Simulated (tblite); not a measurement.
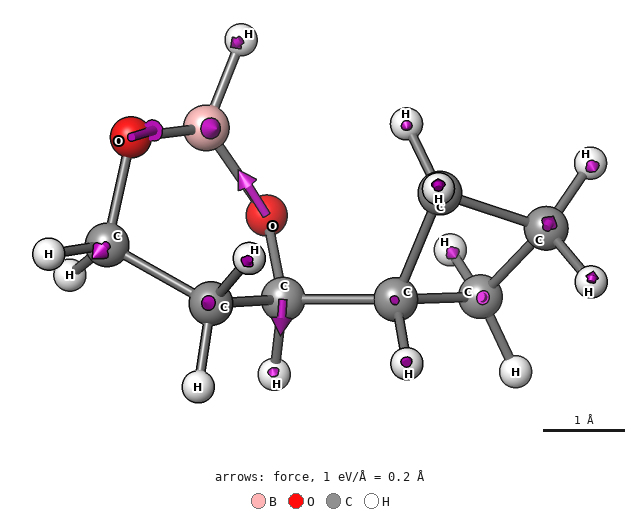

Starting geometry of C7H13BO2 with the computed forces as purple arrows. A ball-and-stick model, seen from a free direction.

These are results of GFN2-xTB geometry optimisation, gas phase (tblite), not measurements. 

Question: Is this structure relaxed? If not, where do the atoms go?

Answer: It isn't relaxed: the largest force vector, on an O atom, is 3.97 eV/Å. The final displacements have little in common with the starting forces (cosine between the two patterns 0.23). An H atom moves most after the best rigid fit: 0.77 Å. Largest moves by element: H 0.77 Å, O 0.74 Å, C 0.47 Å, B 0.23 Å. Among the contacts that change: B–O 1.482 → 1.352 Å, B–O 1.428 → 1.348 Å, C–O 1.370 → 1.418 Å, C–H 1.118 → 1.087 Å. Among the angles between lasting bonds that change: B–O–C 105.9° → 119.2°, H–C–H 118.0° → 109.1°, H–C–H 115.9° → 109.5°. Groups turn about C–O by about 45°, B–O by about 35°, C–O by about 35°. After 91 geometry steps the energy has fallen by 1.291 eV.

Cost: the GFN2-xTB geometry optimisation behind this (23 atoms in its input) needed 1.2 s of wall time on one thread of Arm Neoverse N1, with a peak memory of 0.18 GiB. The host was shared with other jobs, which can slow a run.
